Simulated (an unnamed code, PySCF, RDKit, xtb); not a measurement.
# CH3BeO: a search for the lowest isomer, part 2 of 2

Task: start from the formula CH3BeO (odd number of electrons), draw up candidate structures, narrow them down in stages, and characterise the one that lies lowest at 298.15 K.

xtb, the unnamed code and PySCF; isolated molecules. The steps go on from the part before.

**11. Free energies and the winner**

Energies in kcal/mol from c609a; G adds the thermal terms to the CCSD(T)/def2-TZVP energy. The columns left of the relaxed level are at the tight-binding geometries.

| label | SMILES | spin | GFN2-xTB | HF/STO-3G | r2SCAN-D4/def2-SVP | PBE0-D3(BJ)/def2-SVP | HF/def2-TZVP | MP2/def2-TZVP | CCSD(T)/def2-TZVP | G | share at equilibrium | T1 |
| --- | --- | --- | --- | --- | --- | --- | --- | --- | --- | --- | --- | --- |
| c609a | [CH2][Be][OH] | doublet | 0.0 | 0.0 | 0.0 | 0.0 | 0.0 | 0.0 | 0.0 | 0.0 | 100.0 % | 0.011 |
| c450a | [Be][O]C | doublet | -15.9 | -9.3 | 10.4 | 9.1 | 12.7 | 7.5 | 9.7 | 14.1 | < 0.1 % | 0.013 |

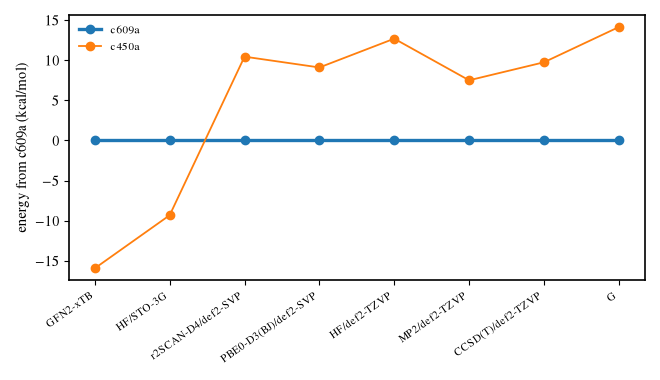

The finalists at each level, measured from c609a.

Lowest found: c609a, `[CH2][Be][OH]`, a doublet of point group Cs. Bond lengths: C1–Be2 1.652 Å, Be2–O3 1.409 Å, C1–H4 1.100 Å, C1–H5 1.100 Å, O3–H6 0.952 Å. Angles: C1–Be2–O3 178.6°, Be2–C1–H4 124.7°, Be2–C1–H5 124.7°, Be2–O3–H6 146.4°, H4–C1–H5 110.6°.

```xyz
6

C    -1.0112    0.7340    0.8745
Be   -1.3266    0.6147   -0.7423
O    -1.5632    0.5186   -2.1278
H    -0.7287   -0.1096    1.5209
H    -1.0532    1.6684    1.4528
H    -2.2074    0.3798   -2.8143
```

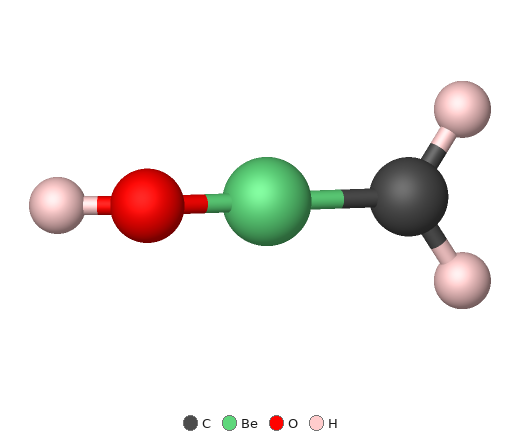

The lowest structure found, seen from a chosen angle (carbon dark grey, beryllium green, oxygen red, hydrogen pink).

**12. Density, orbitals and dipole (PBE0/def2-TZVPD)**

The input, input.yaml:

```yaml
crystal:
  periodic: [false, false, false]
  atoms:
    - {symbol: C, position_ang: [-1.011233, 0.733964, 0.874523]}
    - {symbol: Be, position_ang: [-1.326620, 0.614691, -0.742284]}
    - {symbol: O, position_ang: [-1.563222, 0.518607, -2.127847]}
    - {symbol: H, position_ang: [-0.728716, -0.109585, 1.520923]}
    - {symbol: H, position_ang: [-1.053201, 1.668377, 1.452751]}
    - {symbol: H, position_ang: [-2.207414, 0.379776, -2.814321]}
basis:
  gaussian:
    orbitals: def2-TZVPD
magnetization:
  spin_polarized: true
  initial_magnetization: 1
hamiltonian:
  xc: {name: PBE0}
output:
  forces: true
  orbitals: {seedname: orbitals}
```

Run with:

```bash
$ dft run input.yaml --threads 1 --pin off --max-ram 2610MiB --events-out events.jsonl --progress --plain --runs-dir runs
```

What it wrote (excerpt; [...] marks lines left out):

```text
Warning: RAYON_NUM_THREADS=1 ignored (pool sized by the plan → 1); use --threads N
Functional definition: PBE0
  name "PBE0"
[...]
668 factors; their error is unknown
[...]
mean field -3531.38919602 eV, -129.7761592923 hartree, gradient 4.4e-5 eV, S^2 0.753921; 0 other end points of the search recorded, 0 dependent functions left out
[...]
reference -3531.38923844 eV, -129.7761608510 hartree; 11, 10 occupied and 115, 116 virtual orbitals, 668 factors
Total energy: -3531.38923844 eV, -129.7761608510 hartree
Atom 0 at    -1.011233     0.733964     0.874523 Å, force     0.130480     0.043567     0.520213 eV/Å
Atom 1 at    -1.326620     0.614691    -0.742284 Å, force    -0.178544    -0.045172    -0.358135 eV/Å
Atom 2 at    -1.563222     0.518607    -2.127847 Å, force     0.019243     0.002564    -0.027652 eV/Å
Atom 3 at    -0.728716    -0.109585     1.520923 Å, force    -0.089942     0.263305    -0.201044 eV/Å
Atom 4 at    -1.053201     1.668377     1.452751 Å, force     0.011665    -0.292267    -0.179591 eV/Å
Atom 5 at    -2.207414     0.379776    -2.814321 Å, force     0.107097     0.028002     0.246209 eV/Å
Dipole moment:    -0.186907    -0.034422    -0.050682 e Å
```

It took 9 s on 1 thread of Intel Xeon at 2.50GHz (Skylake/Cascade Lake), shared host.

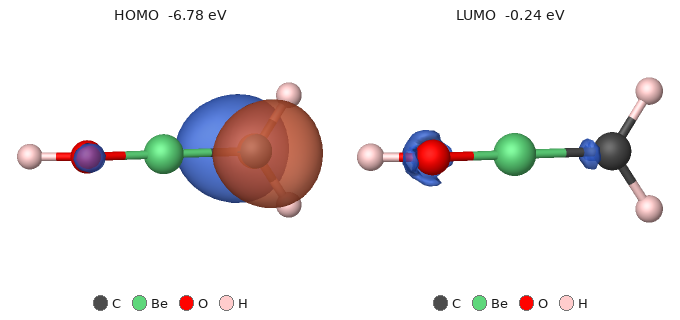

Frontier orbitals of this run (spin up), surfaces at ±0.2 Å^-3/2.

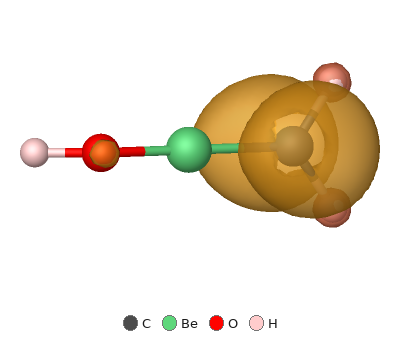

Spin density, surfaces at ±0.03 e/Å³.

**13. Frequencies after a tight-binding relaxation (GFN2-xTB)**

The input, start.xyz:

```xyz
6
c609a
C     -1.011233     0.733964     0.874523
Be    -1.326620     0.614691    -0.742284
O     -1.563222     0.518607    -2.127847
H     -0.728716    -0.109585     1.520923
H     -1.053201     1.668377     1.452751
H     -2.207414     0.379776    -2.814321
```

Run with:

```bash
$ xtb start.xyz --gfn 2 --ohess tight --uhf 1
```

What it wrote (excerpt; [...] marks lines left out):

```text
* xtb version 6.7.1
[...]
          :  # basis functions                  15          :
[...]
          :  # electrons                        15          :
[...]
          :  Hamiltonian                  GFN2-xTB          :
[...]
          :  net charge                          0          :
          :  unpaired electrons                  1          :
[...]
   *** convergence criteria satisfied after 24 iterations ***
[...]
   *** GEOMETRY OPTIMIZATION CONVERGED AFTER 14 ITERATIONS ***
[...]
   *** convergence criteria satisfied after 3 iterations ***
[...]
         ::                     SUMMARY                     ::
         :::::::::::::::::::::::::::::::::::::::::::::::::::::
         :: total energy              -8.352938743611 Eh    ::
         :: gradient norm              0.000026423466 Eh/a0 ::
         :: HOMO-LUMO gap              5.737079936408 eV    ::
         ::.................................................::
         :: SCC energy                -8.445009521661 Eh    ::
         :: -> isotropic ES           -0.009344075266 Eh    ::
         :: -> anisotropic ES          0.002777024661 Eh    ::
         :: -> anisotropic XC          0.001592109034 Eh    ::
         :: -> dispersion             -0.001315585935 Eh    ::
         :: repulsion energy           0.092070778050 Eh    ::
         :: add. restraining           0.000000000000 Eh    ::
         :: total charge              -0.000000000000 e     ::
         :::::::::::::::::::::::::::::::::::::::::::::::::::::
[...]
         8        1.0000           -0.3111038              -8.4656 (HOMO)
         9                         -0.1002698              -2.7285 (LUMO)
[...]
     #   Z          covCN         q      C6AA      α(0)
     1   6 C        2.692    -0.280    35.683     9.776
     2   4 Be       1.572     0.569    14.873     9.261
     3   8 O        1.538    -0.618    25.676     6.836
     4   1 H        0.926     0.022     2.700     2.570
     5   1 H        0.926     0.022     2.700     2.570
     6   1 H        0.807     0.284     0.771     1.379
[...]
          | TOTAL ENERGY               -8.352938743607 Eh   |
          | TOTAL ENTHALPY             -8.310727879173 Eh   |
          | TOTAL FREE ENERGY          -8.340875229881 Eh   |
          | GRADIENT NORM               0.000026482991 Eh/α |
[...]
```

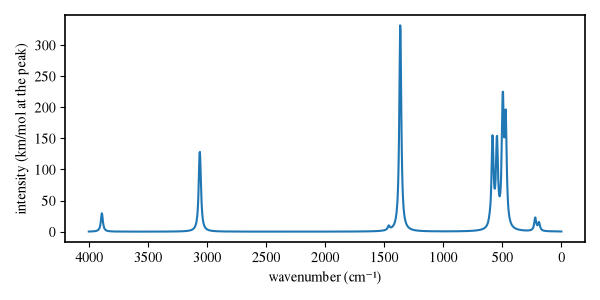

Harmonic infrared spectrum, unscaled, lines broadened by 10 cm⁻¹.

**14. Electronic excitations (TD-B3LYP/def2-SVPD)**

The input, calc.py:

```python
from pyscf import gto, dft, tdscf

system = gto.Mole()
system.atom = '''
C     -1.011233     0.733964     0.874523
Be    -1.326620     0.614691    -0.742284
O     -1.563222     0.518607    -2.127847
H     -0.728716    -0.109585     1.520923
H     -1.053201     1.668377     1.452751
H     -2.207414     0.379776    -2.814321
'''
system.charge = 0
system.spin = 1
system.max_memory = 1860
system.verbose = 3
system.basis = 'def2-svpd'
system.build()

myscf = dft.UKS(system)
myscf.xc = 'b3lyp'
myscf = myscf.density_fit(auxbasis='def2-universal-jkfit')
myscf.grids.level = 2
myscf.max_cycle = 100
myscf.kernel()
if not myscf.converged:
    myscf = myscf.newton().run(myscf.mo_coeff, myscf.mo_occ)

etot = myscf.e_tot
print(f'total energy: {etot:.8f} hartree')

td = tdscf.TDA(myscf)
td.nstates = 5
td.kernel()
td.analyze()
roots = td.e * 27.211386
osc = td.oscillator_strength()
print('state   eV      nm      f')
for i, (w, f) in enumerate(zip(roots, osc), 1):
    print('%3d %9.4f %8.1f %9.5f' % (i, w, 1239.842 / w, f))
```

Run with:

```bash
$ OMP_NUM_THREADS=1 python calc.py
```

What it wrote:

```text
WARN: HOMO -0.234714420644205 >= LUMO -0.234714420644206

converged SCF energy = -129.807849262393  <S^2> = 0.75280871  2S+1 = 2.0028067
total energy: -129.80784926 hartree
Excitation energies (eV)
[4.22833523 5.14041131 5.316073   5.65332893 5.77478969]

** Excitation energies and oscillator strengths **
state   eV      nm      f
  1    4.2283    293.2   0.00673
  2    5.1404    241.2   0.02756
  3    5.3161    233.2   0.00002
  4    5.6533    219.3   0.01291
  5    5.7748    214.7   0.00002
```

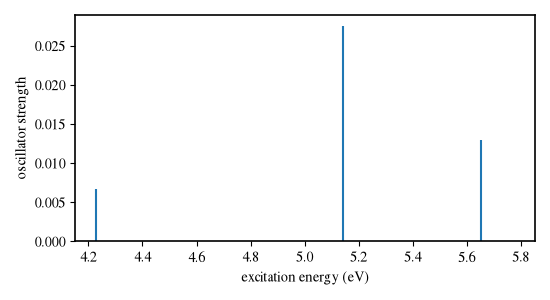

Vertical excitations as sticks.

The roots found:

| excited state | energy (eV) | strength |
| --- | --- | --- |
| 1 | 4.228 | 0.0067 |
| 2 | 5.140 | 0.0276 |
| 3 | 5.316 | 0.0000 |
| 4 | 5.653 | 0.0129 |
| 5 | 5.775 | 0.0000 |

**15. The cation at the same geometry (PBE0/def2-TZVPD)**

The input, input.yaml:

```yaml
basis:
  gaussian:
    orbitals: def2-TZVPD
crystal:
  periodic: [false, false, false]
  atoms:
    - symbol: C
      position_ang: [-1.011233, 0.733964, 0.874523]
    - symbol: Be
      position_ang: [-1.326620, 0.614691, -0.742284]
    - symbol: O
      position_ang: [-1.563222, 0.518607, -2.127847]
    - symbol: H
      position_ang: [-0.728716, -0.109585, 1.520923]
    - symbol: H
      position_ang: [-1.053201, 1.668377, 1.452751]
    - symbol: H
      position_ang: [-2.207414, 0.379776, -2.814321]
total_charge: 1
magnetization:
  spin_polarized: false
  initial_magnetization: 0
hamiltonian:
  xc: pbe0
```

Run with:

```bash
$ dft run input.yaml --threads 1 --pin off --max-ram 2610MiB --events-out events.jsonl --progress --plain --runs-dir runs
```

What it wrote:

```text
Warning: RAYON_NUM_THREADS=1 ignored (pool sized by the plan → 1); use --threads N
[... 2 set-up lines as earlier in the session ...]
  parameter a = 0.25
  parameter kappa = 0.804
  parameter beta = 0.06672455060314922
  exchange = (1 - a)*pbe_x(kappa = kappa, mu = beta*pi^2/3) + a*exact_x
  correlation = pbe_c(beta = beta)
668 factors; their error is unknown
mean field evaluation 1: about -3506.8970 eV, gradient 9.6e1 eV
mean field evaluation 2: about -3403.3611 eV, gradient 1.8e2 eV
mean field evaluation 4: about -3521.2517 eV, gradient 1.7e1 eV
mean field evaluation 8: about -3521.9354 eV, gradient 8.8e-2 eV
mean field evaluation 16: about -3521.9261 eV, gradient 2.3e-5 eV
mean field -3521.92611965 eV, -129.4283976497 hartree, gradient 2.3e-5 eV, S^2 0.000000; 0 other end points of the search recorded, 0 dependent functions left out
reference -3521.92615296 eV, -129.4283988740 hartree; 10, 10 occupied and 116, 116 virtual orbitals, 668 factors
Total energy: -3521.92615296 eV, -129.4283988740 hartree
```

Run time: 4.2 s. Hardware: 1 thread of Intel Xeon at 2.50GHz (Skylake/Cascade Lake), shared host.

Difference from the parent: 9.46 eV. Only this spin of the product was run; a higher spin can lie lower.

**16. The anion at the same geometry (PBE0/def2-TZVPD)**

The input, input.yaml:

```yaml
basis:
  gaussian:
    orbitals: def2-TZVPD
crystal:
  periodic: [false, false, false]
  atoms:
    - {symbol: C, position_ang: [-1.011233, 0.733964, 0.874523]}
    - {symbol: Be, position_ang: [-1.326620, 0.614691, -0.742284]}
    - {symbol: O, position_ang: [-1.563222, 0.518607, -2.127847]}
    - {symbol: H, position_ang: [-0.728716, -0.109585, 1.520923]}
    - {symbol: H, position_ang: [-1.053201, 1.668377, 1.452751]}
    - {symbol: H, position_ang: [-2.207414, 0.379776, -2.814321]}
total_charge: -1
hamiltonian:
  xc: {name: PBE0}
scf:
  lower_state_search: "off"
```

Run with:

```bash
$ dft run input.yaml --threads 1 --pin off --max-ram 2610MiB --events-out events.jsonl --progress --plain --runs-dir runs
```

What it wrote (excerpt; [...] marks lines left out):

```text
Warning: RAYON_NUM_THREADS=1 ignored (pool sized by the plan → 1); use --threads N
[... 2 set-up lines as earlier in the session ...]
[...]
668 factors; their error is unknown
[...]
mean field -3531.78575686 eV, -129.7907326343 hartree, gradient 4.0e-6 eV, S^2 0.000000; 0 other end points of the search recorded, 0 dependent functions left out
reference -3531.78579884 eV, -129.7907341769 hartree; 11, 11 occupied and 115, 115 virtual orbitals, 668 factors
Total energy: -3531.78579884 eV, -129.7907341769 hartree
Checks for a lower state left out: stability, starts, cluster_reference, orbital_swaps, neighbouring_geometries, increment
```

It took 3.6 s on 1 thread of Intel Xeon at 2.50GHz (Skylake/Cascade Lake), shared host.

Parent less the species with the added electron: 0.40 eV.

**17. The quartet at the same geometry (PBE0/def2-TZVPD)**

The input, input.yaml:

```yaml
crystal:
  periodic: [false, false, false]
  atoms:
    - symbol: C
      position_ang: [-1.011233, 0.733964, 0.874523]
    - symbol: Be
      position_ang: [-1.326620, 0.614691, -0.742284]
    - symbol: O
      position_ang: [-1.563222, 0.518607, -2.127847]
    - symbol: H
      position_ang: [-0.728716, -0.109585, 1.520923]
    - symbol: H
      position_ang: [-1.053201, 1.668377, 1.452751]
    - symbol: H
      position_ang: [-2.207414, 0.379776, -2.814321]
basis:
  gaussian:
    orbitals: def2-TZVPD
magnetization:
  spin_polarized: true
  initial_magnetization: 3
hamiltonian:
  xc: pbe0
```

Run with:

```bash
$ dft run input.yaml --threads 1 --pin off --max-ram 2610MiB --events-out events.jsonl --progress --plain --runs-dir runs
```

What it wrote (excerpt; [...] marks lines left out):

```text
Warning: RAYON_NUM_THREADS=1 ignored (pool sized by the plan → 1); use --threads N
[... 7 set-up lines as earlier in the session ...]
668 factors; their error is unknown
mean field evaluation 1: about -3518.9309 eV, gradient 3.1e1 eV
mean field evaluation 2: about -3507.5921 eV, gradient 4.5e1 eV
mean field evaluation 4: about -3523.5564 eV, gradient 7.1e0 eV
mean field evaluation 8: about -3523.9787 eV, gradient 1.9e-1 eV
mean field evaluation 16: about -3523.9766 eV, gradient 4.6e-4 eV
mean field evaluation 32: about -3523.9766 eV, gradient 4.9e-5 eV
mean field evaluation 64: about -3523.9024 eV, gradient 1.6e0 eV
mean field -3523.97657352 eV, -129.5037504396 hartree, gradient 8.1e-6 eV, S^2 3.755702; 7 other end points of the search recorded, 0 dependent functions left out
reference -3523.97660882 eV, -129.5037517371 hartree; 12, 9 occupied and 114, 117 virtual orbitals, 668 factors
Total energy: -3523.97660882 eV, -129.5037517371 hartree
```

Run time: 31 s. Hardware: 1 thread of Intel Xeon at 2.50GHz (Skylake/Cascade Lake), shared host.

It lies 7.41 eV above the doublet.

**18. Stability of the SCF solution (PBE0/def2-SVP)**

The input, calc.py:

```python
# [CH2][Be][OH]
from pyscf import gto, dft

mol = gto.M(
    atom=[
    ('C', (-1.011233, 0.733964, 0.874523)),
    ('Be', (-1.326620, 0.614691, -0.742284)),
    ('O', (-1.563222, 0.518607, -2.127847)),
    ('H', (-0.728716, -0.109585, 1.520923)),
    ('H', (-1.053201, 1.668377, 1.452751)),
    ('H', (-2.207414, 0.379776, -2.814321)),
],
    verbose=3,
    max_memory=1860,
    basis='def2-svp',
    spin=1,
)

ks = dft.UKS(mol, xc='pbe0')
ks = ks.density_fit(auxbasis='def2-universal-jkfit')
ks.max_cycle = 100
ks.grids.level = 3
ks.kernel()
if not ks.converged:
    ks = ks.newton().run(ks.mo_coeff, ks.mo_occ)

energy = ks.e_tot
print('E(%s) = %.9f' % ('PBE0', energy))
mo_i, mo_e, stable_i, stable_e = ks.stability(internal=True, external=True, return_status=True)
print('stable: internal', stable_i, 'external', stable_e)
```

Run with:

```bash
$ OMP_NUM_THREADS=1 python calc.py
```

What it wrote:

```text
WARN: HOMO -0.230811448599143 >= LUMO -0.230811448599143

converged SCF energy = -129.618883540702  <S^2> = 0.75326287  2S+1 = 2.0032602
E(PBE0) = -129.618883541
<class 'pyscf.df.df_jk.DFUKS'> wavefunction is stable in the internal stability analysis
<class 'pyscf.df.df_jk.DFUKS'> wavefunction is stable in the real -> complex stability analysis
<class 'pyscf.df.df_jk.DFUKS'> wavefunction has an UHF/UKS -> GHF/GKS instability
stable: internal True external False
```

The stability test raises a flag; for an open shell a flag towards a general spinor solution can be the free rotation of the spin.

**19. Results**

This closing draws on all 2 parts.

```
                                                       quantity                                                                    value
                                         lowest structure found                                               [CH2][Be][OH], doublet, Cs
                                                  next finalist                             [Be][O]C, doublet, 14.1 kcal/mol higher in G
                      share at equilibrium, among the finalists                                                                  100.0 %
                                                         funnel  19 starts, 10 minima at GFN2-xTB, 5 screening runs, 3 relaxed, 2 ranked
harmonic wavenumbers, lowest and highest (PBE0-D3(BJ)/def2-SVP)                                                        153 and 4102 cm⁻¹
                            rotational constants, same geometry                                               8.912, 0.2104, 0.2067 cm⁻¹
                                dipole moment (PBE0/def2-TZVPD)                                                                   0.94 D
           HOMO energy (highest over α and β) (PBE0/def2-TZVPD)                                                                 -6.78 eV
            LUMO energy (lowest over α and β) (PBE0/def2-TZVPD)                                                                 -2.17 eV
                         lowest excitation (TD-B3LYP/def2-SVPD)                                                      4.23 eV (f = 0.007)
                   strongest of the states computed, same level                                                      5.14 eV (f = 0.028)
             vertical ionisation energy (to the singlet cation)                                                                  9.46 eV
                                     vertical electron affinity                                                                  0.40 eV
                                  vertical quartet less doublet                                                                 +7.41 eV
```

The lowest structure found is `[CH2][Be][OH]`. Among the finalists first place is clear (14.1 kcal/mol); structures outside the list aren't covered. r2SCAN-D4/def2-SVP, PBE0-D3(BJ)/def2-SVP, HF/def2-TZVP and MP2/def2-TZVP already put its bonding pattern lowest among the structures in one piece; GFN2-xTB favours the doublet [BeH]1[CH2][O]1 ‡ (c588a, not a finalist); HF/STO-3G favours the doublet [Be][O]C. The stability test raises a flag; for an open shell a flag towards a general spinor solution can be the free rotation of the spin. Lowest found is not proven lowest: the search is finite, and each finalist counts with one conformer. Patterns outside the rules of the enumeration were met only by chance.

‡ marks the bonded skeleton alone, with all bonds drawn single: no Lewis structure was assigned that passes a check against the bond lengths.
